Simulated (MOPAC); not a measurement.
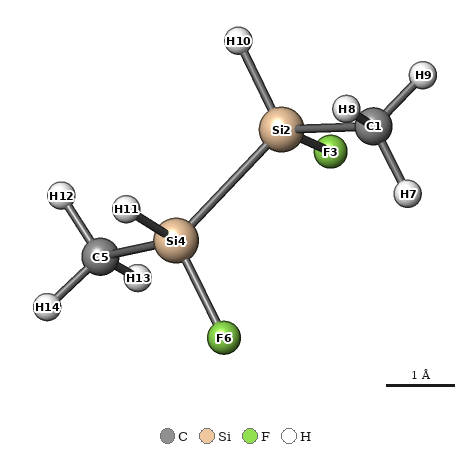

Fig. 1: The input geometry (ball-and-stick view, seen at a tilt; atoms are numbered from 1 in the order of the input).

Single-point calculation of C₂H₈F₂Si₂

C₂H₈F₂Si₂, SMILES C[SiH](F)[SiH](C)F, computed with PM7-, closed shell, COSMO solvent (MOPAC 23.2.5).

The geometry: force field.

Input (job.py)
```python
from ase.calculators.mopac import MOPAC
from ase.io import read

mol = read("mol.xyz")
calc = MOPAC(label="job", method="PM7-", task="1SCF GRADIENTS ITRY=100 DISP PL EPS=10 NSPA=32 AUX(PRECISION=6) THREADS=1", charge=0, relscf=0.01)
mol.calc = calc
e = mol.get_potential_energy()
print("E =", round(e, 6), "eV")
print("forces (eV/A):")
for sym, f in zip(mol.get_chemical_symbols(), mol.get_forces()):
    print(f"{sym:2s} {f[0]:10.5f} {f[1]:10.5f} {f[2]:10.5f}")
print("dipole (e A):", mol.get_dipole_moment().round(4))
```

File mol.xyz
```
14

C      0.364600    -2.375800     0.700300
Si     0.911500    -0.686900     0.059600
F      1.438100    -0.897200    -1.464400
Si    -0.874100     0.786800     0.126200
C     -0.408800     2.305900    -0.781800
F     -2.212800     0.164200    -0.568000
H     -0.479900    -2.770800     0.088700
H      0.047800    -2.319800     1.718900
H      1.211200    -3.051600     0.632000
H      2.036800    -0.184000     0.842300
H     -1.162400     1.066400     1.537000
H      0.446800     2.835300    -0.338000
H     -0.178400     2.085400    -1.802900
H     -1.214100     3.055900    -0.742200
```

Hardware: 1 thread of Arm Neoverse N1, 98 GiB of memory available, shared host.

Launch command:
```bash
export ASE_MOPAC_COMMAND="mopac PREFIX.mop > /dev/null 2>&1"
python job.py
```

The program's output
```
E = -9.523904 eV
forces (eV/A):
C     0.12712    1.14973   -1.18663
Si   -0.74024   -0.19393   -1.09875
F    -0.55246    0.23820    1.18611
Si   -0.23246   -1.44130   -0.49109
C    -0.31156    0.11893    0.91620
F     1.30071    0.47510    0.61461
H     0.14428   -0.12633    0.12542
H    -0.32732   -0.16533    0.95893
H     0.30005   -0.57319    0.00784
H     0.05576    0.06547    0.14104
H    -0.05921    0.05469    0.01948
H     0.39541    0.16277    0.05870
H     0.21380    0.02315   -1.08697
H    -0.31387    0.21204   -0.16490
dipole (e A): [0.2432 0.2954 0.6512]
```

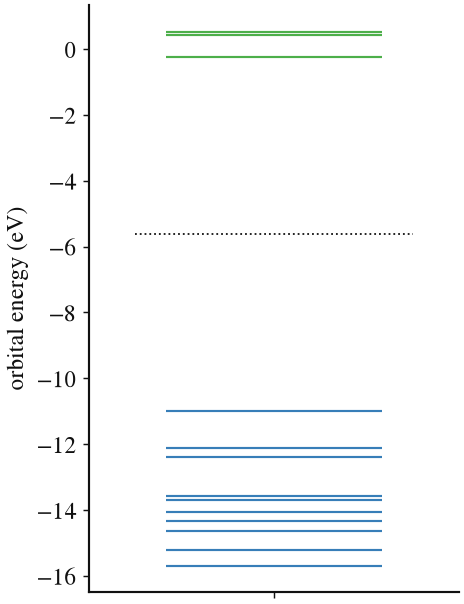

Fig. 2: Orbital energies near the frontier; the dotted line parts filled from empty levels, and levels within 0.02 eV of each other stand side by side. Highest filled −10.99 eV, lowest empty −0.24 eV, 10.75 eV apart.

Key numbers

```json
{"quantity": "outcome", "value": "converged"}
{"quantity": "total energy", "value": "−54.858240 hartree"}
{"quantity": "dispersion energy", "value": "0.000000 hartree"}
{"quantity": "heat of formation", "value": "−219.63 kcal/mol"}
{"quantity": "basis functions", "value": "42"}
{"quantity": "largest force", "value": "1.657 eV/Å"}
{"quantity": "HOMO", "value": "−10.99 eV"}
{"quantity": "LUMO", "value": "−0.24 eV"}
{"quantity": "dipole moment", "value": "3.63 D"}
{"quantity": "wall time", "value": "0.93 s"}
{"quantity": "peak memory", "value": "0.12 GiB"}
```

Notes

Settings noted for this run: ase_opt; converger; eps; fmax; itry; nspa; relscf_ase. MOPAC's energies along a path are heats of formation.
